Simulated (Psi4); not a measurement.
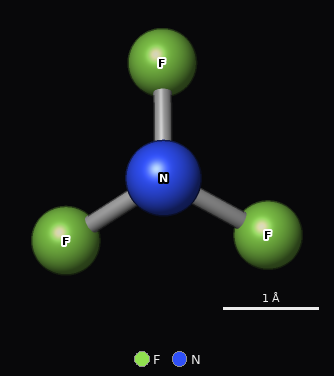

*The input geometry (ball-and-stick view, seen on its broad side).*

**Property calculation of NF$_{3}$ (part 1 of 2)**

System: NF$_{3}$, SMILES FN(F)F.
Method: OLCCD/6-31G*, RHF (Psi4 1.11).

The geometry comes from this level: GFN2-xTB.

## Input (job.inp)
```
memory 1.6 GB

molecule molecule1 {
  F
  N 1 R2
  F 2 R3 1 A3
  F 2 R4 1 A4 3 D4

  R2 = 1.35895
  R3 = 1.35906
  A3 = 103.25212
  R4 = 1.358945
  A4 = 103.23308
  D4 = 107.27112
  units angstrom
  no_reorient
  no_com
}

set scf_type pk
set cc_type conv
set diis_max_vecs 3

e, wfn = energy("olccd/6-31G*", return_wfn=True)
oeprop(wfn, "ESP_AT_NUCLEI", "MULTIPOLE(3)", "NO_OCCUPATIONS", "LOWDIN_CHARGES", "QUADRUPOLE", title="OLCCD")
```

Run as:
```bash
psi4 -i job.inp -o job.out -n 1
```

## Output
```
Psi4 1.11 release

   => Loading Basis Set <=

    Name: 6-31G*
    Role: ORBITAL
    Keyword: BASIS

         ---------------------------------------------------------
                                   SCF
                              RHF Reference
                        1 Threads,   1525 MiB Core
         ---------------------------------------------------------

  ==> Geometry <==

    Molecular point group: c1
    Full point group: C1

    Geometry (in Angstrom), charge = 0, multiplicity = 1:

       Center              X                  Y                   Z               Mass
    ------------   -----------------  -----------------  -----------------  -----------------
         F           -0.338022880474     0.248890557136    -1.161917377296    18.998403162730
         N           -0.338022880474     0.248890557136     0.197032622704    14.003074004430
         F           -0.338022880474    -1.073978731265     0.508578653664    18.998403162730
         F            0.925190879615     0.641639446321     0.508112707878    18.998403162730

  Running in c1 symmetry.

  Rotational constants: A =      0.35972  B =      0.35957  C =      0.19547 [cm^-1]
  Rotational constants: A =  10784.19819  B =  10779.72834  C =   5859.90107 [MHz]
  Nuclear repulsion =  133.948499922125848

  Charge       = 0
  Multiplicity = 1
  Electrons    = 34
  Nalpha       = 17
  Nbeta        = 17

  ==> Algorithm <==

  SCF Algorithm Type is PK.
  DIIS enabled.
  MOM disabled.
  Fractional occupation disabled.
  Guess Type is SAD.
  Energy threshold   = 1.00e-08
  Density threshold  = 1.00e-08
  Integral threshold = 1.00e-12

  ==> Primary Basis <==

  Basis Set: 6-31G*
    Blend: 6-31G*
    Number of shells: 24
    Number of basis functions: 60
    Number of Cartesian functions: 60
    Spherical Harmonics?: false
    Max angular momentum: 2

  ==> Integral Setup <==

  Using in-core PK algorithm.
   Calculation information:
      Number of atoms:                   4
      Number of AO shells:              24
      Number of primitives:             60
      Number of atomic orbitals:        60
      Number of basis functions:        60

      Integral cutoff                 1.00e-12
      Number of threads:                 1

  Performing in-core PK
  Using 3350730 doubles for integral storage.
  We computed 43815 shell quartets total.
  Whereas there are 45150 unique shell quartets.

  ==> DiskJK: Disk-Based J/K Matrices <==

    J tasked:                  Yes
    K tasked:                  Yes
    wK tasked:                  No
    Memory [MiB]:             1144
    Schwarz Cutoff:          1E-12

  Minimum eigenvalue in the overlap matrix is 2.0962741158E-03.
  Reciprocal condition number of the overlap matrix is 3.8299247357E-04.
    Using symmetric orthogonalization.

  ==> Pre-Iterations <==

  SCF Guess: Superposition of Atomic Densities via on-the-fly atomic UHF (no occupation information).

   -------------------------
    Irrep   Nso     Nmo
   -------------------------
     A         60      60
   -------------------------
    Total      60      60
   -------------------------

  ==> Iterations <==

                        Total Energy        Delta E     RMS |[F,P]|

   @RHF iter SAD:  -351.80234560435503   -3.51802e+02   0.00000e+00
   @RHF iter   1:  -352.38753579924435   -5.85190e-01   1.00165e-02 DIIS/ADIIS
   @RHF iter   2:  -352.47325594743279   -8.57201e-02   7.30974e-03 DIIS/ADIIS
   @RHF iter   3:  -352.53493074023129   -6.16748e-02   8.60266e-04 DIIS/ADIIS
   @RHF iter   4:  -352.53661813323913   -1.68739e-03   2.90762e-04 DIIS/ADIIS
   @RHF iter   5:  -352.53688648908542   -2.68356e-04   1.18471e-04 DIIS/ADIIS
   @RHF iter   6:  -352.53693708826631   -5.05992e-05   4.47965e-05 DIIS
   @RHF iter   7:  -352.53694194950066   -4.86123e-06   3.06647e-05 DIIS
   @RHF iter   8:  -352.53694365433114   -1.70483e-06   7.03703e-06 DIIS
   @RHF iter   9:  -352.53694382286642   -1.68535e-07   3.10497e-06 DIIS
   @RHF iter  10:  -352.53694386088597   -3.80196e-08   1.43008e-06 DIIS
   @RHF iter  11:  -352.53694386814016   -7.25419e-09   8.26591e-07 DIIS
   @RHF iter  12:  -352.53694386891578   -7.75628e-10   3.08790e-07 DIIS
   @RHF iter  13:  -352.53694386925821   -3.42425e-10   7.55434e-08 DIIS
   @RHF iter  14:  -352.53694386928242   -2.42153e-11   3.13636e-08 DIIS
   @RHF iter  15:  -352.53694386928669   -4.26326e-12   1.49569e-08 DIIS
   @RHF iter  16:  -352.53694386928765   -9.66338e-13   8.67394e-09 DIIS
  Energy and wave function converged.

  ==> Post-Iterations <==

    Orbital Energies [Eh]
    ---------------------

    Doubly Occupied:

       1A    -26.390312     2A    -26.390289     3A    -26.390259
       4A    -15.904960     5A     -1.794126     6A     -1.654146
       7A     -1.654102     8A     -1.109901     9A     -0.848879
      10A     -0.848849    11A     -0.840436    12A     -0.734281
      13A     -0.734250    14A     -0.676836    15A     -0.676808
      16A     -0.674584    17A     -0.541567

    Virtual:

      18A      0.269066    19A      0.269145    20A      0.283874
      21A      0.801544    22A      0.801567    23A      0.817707
      24A      0.864236    25A      1.287435    26A      1.287481
      27A      1.320740    28A      1.320768    29A      1.344956
      30A      1.534461    31A      1.612927    32A      1.612964
      33A      1.613374    34A      1.624446    35A      1.624504
      36A      1.696589    37A      1.827040    38A      1.827100
      39A      2.037867    40A      2.102284    41A      2.106804
      42A      2.106929    43A      2.132942    44A      2.132991
      45A      2.406018    46A      2.406243    47A      2.410553
      48A      2.474195    49A      2.501129    50A      2.501262
      51A      2.945300    52A      2.945325    53A      2.964310
      54A      3.303272    55A      3.303488    56A      3.367607
      57A      3.937689    58A      4.385190    59A      4.385302
      60A      5.481867

    Final Occupation by Irrep:
              A
    DOCC [    17 ]
    NA   [    17 ]
    NB   [    17 ]

  @RHF Final Energy:  -352.53694386928765

   => Energetics <=

    Nuclear Repulsion Energy =            133.9484999221258477
    One-Electron Energy =                -757.2417161727805706
    Two-Electron Energy =                 270.7562723813670686
    Total Energy =                       -352.5369438692876543

Computation Completed

Properties will be evaluated at   0.000000,   0.000000,   0.000000 [a0]

Properties computed using the SCF density matrix

 Multipole Moments:

 ------------------------------------------------------------------------------------
     Multipole            Electronic (a.u.)      Nuclear  (a.u.)        Total (a.u.)
 ------------------------------------------------------------------------------------

 L = 1.  Multiply by 2.5417464519 to convert [e a0] to [Debye]
 Dipole X            :          0.1671761           -0.2340503           -0.0668742
 Dipole Y            :         -0.1229973            0.1723342            0.0493370
 Dipole Z            :         -0.0975942            0.1364273            0.0388331
 Magnitude           :                                                    0.0917295

 ------------------------------------------------------------------------------------

	total time  =          1 seconds =       0.02 minutes
 MINTS: Wrapper to libmints.

   Calculation information:
      Number of threads:                 1
      Number of atoms:                   4
      Number of AO shells:              24
      Number of SO shells:              24
      Number of primitives:             60
      Number of atomic orbitals:        60
      Number of basis functions:        60

      Number of irreps:                  1
      Integral cutoff                 1.00e-12
      Number of functions per irrep: [  60 ]

 OEINTS: Overlap, kinetic, potential, dipole, and quadrupole integrals
         stored in file 35.

      Computing two-electron integrals...done
      Computed 1368565 non-zero two-electron integrals.
        Stored in file 33.

  Module OCC Options:
  ----------------------------------------------------------------------------
  ACTIVE                        => (empty)
  BASIS_RELATIVISTIC            => (empty)
  BENCH                         => (empty)
  CACHELEVEL                    => (empty)
  CCL_ENERGY                    => (empty)
  CC_MAXITER                    => (empty)
  CC_TYPE                       => CONV            !
  CEPA_OS_SCALE                 => (empty)
  CEPA_SOS_SCALE                => (empty)
  CEPA_SS_SCALE                 => (empty)
  CEPA_TYPE                     => (empty)
  CI_TYPE                       => (empty)
  CUBEPROP_BASIS_FUNCTIONS      => (empty)
  CUBEPROP_FILEPATH             => (empty)
  CUBEPROP_ISOCONTOUR_THRESHOLD => (empty)
  CUBEPROP_ORBITALS             => (empty)
  CUBEPROP_TASKS                => (empty)
  CUBIC_BASIS_TOLERANCE         => (empty)
  CUBIC_BLOCK_MAX_POINTS        => (empty)
  CUBIC_GRID_OVERAGE            => (empty)
  CUBIC_GRID_SPACING            => (empty)
  CUTOFF                        => (empty)
  DDX                           => (empty)
  DEBUG                         => (empty)
  DERTYPE                       => (empty)
  DF_BASIS_CC                   => (empty)
  DIE_IF_NOT_CONVERGED          => (empty)
  DIIS_MAX_VECS                 => 3               !
  DIIS_MIN_VECS                 => (empty)
  DKH_ORDER                     => (empty)
  DOCC                          => (empty)
  DO_DIIS                       => (empty)
  DO_LEVEL_SHIFT                => (empty)
  DO_SCS                        => (empty)
  DO_SOS                        => (empty)
  E3_SCALE                      => (empty)
  EA_POLES                      => (empty)
  EKT_EA                        => (empty)
  EKT_IP                        => (empty)
  EP_EA_POLES                   => (empty)
  EP_IP_POLES                   => (empty)
  EP_MAXITER                    => (empty)
  EXTERNAL_POTENTIAL_SYMMETRY   => (empty)
  E_CONVERGENCE                 => 1e-06           !
  FREEZE_CORE                   => (empty)
  FREEZE_CORE_POLICY            => (empty)
  FROZEN_DOCC                   => (empty)
  FROZEN_UOCC                   => (empty)
  INTEGRAL_PACKAGE              => (empty)
  IP_POLES                      => (empty)
  LEVEL_SHIFT                   => (empty)
  LITERAL_CFOUR                 => (empty)
  LS_THC_BASIS_TOLERANCE        => (empty)
  LS_THC_DF                     => (empty)
  LS_THC_PRUNING_SCHEME         => (empty)
  LS_THC_RADIAL_POINTS          => (empty)
  LS_THC_SPHERICAL_POINTS       => (empty)
  LS_THC_S_EPSILON              => (empty)
  LS_THC_WEIGHTS_TOLERANCE      => (empty)
  MAT_NUM_COLUMN_PRINT          => (empty)
  MAX_MOGRAD_CONVERGENCE        => (empty)
  MAX_RADIAL_MOMENT             => (empty)
  MBIS_D_CONVERGENCE            => (empty)
  MBIS_MAXITER                  => (empty)
  MBIS_PRUNING_SCHEME           => (empty)
  MBIS_RADIAL_POINTS            => (empty)
  MBIS_SPHERICAL_POINTS         => (empty)
  MOGRAD_DAMPING                => (empty)
  MOLDEN_WITH_VIRTUAL           => (empty)
  MO_MAXITER                    => (empty)
  MO_READ                       => (empty)
  MO_STEP_MAX                   => (empty)
  MO_WRITE                      => (empty)
  MP2_OS_SCALE                  => (empty)
  MP2_SOS_SCALE                 => (empty)
  MP2_SOS_SCALE2                => (empty)
  MP2_SS_SCALE                  => (empty)
  MP2_TYPE                      => (empty)
  MP_TYPE                       => (empty)
  NAT_ORBS                      => (empty)
  NUM_FROZEN_DOCC               => (empty)
  NUM_FROZEN_UOCC               => (empty)
  NUM_GPUS                      => (empty)
  OCC_ORBS_PRINT                => (empty)
  OEPROP                        => (empty)
  OPT_METHOD                    => (empty)
  ORBITAL_OPTIMIZER_PACKAGE     => (empty)
  ORB_OPT                       => TRUE            !
  ORB_RESP_SOLVER               => (empty)
  ORTH_TYPE                     => (empty)
  OS_SCALE                      => (empty)
  PARENT_SYMMETRY               => (empty)
  PCG_BETA_TYPE                 => (empty)
  PCG_CONVERGENCE               => (empty)
  PCG_MAXITER                   => (empty)
  PCM                           => (empty)
  PE                            => (empty)
  PRINT                         => (empty)
  PRINT_NOONS                   => (empty)
  PROPERTIES                    => (empty)
  PROPERTIES_ORIGIN             => (empty)
  PUREAM                        => (empty)
  QC_MODULE                     => (empty)
  RAS1                          => (empty)
  RAS2                          => (empty)
  RAS3                          => (empty)
```

Timing: the Psi4 run behind this (4 atoms in its input) took 14 s on one thread of Intel Xeon Platinum 8581C (Emerald Rapids). The host was shared with other jobs.
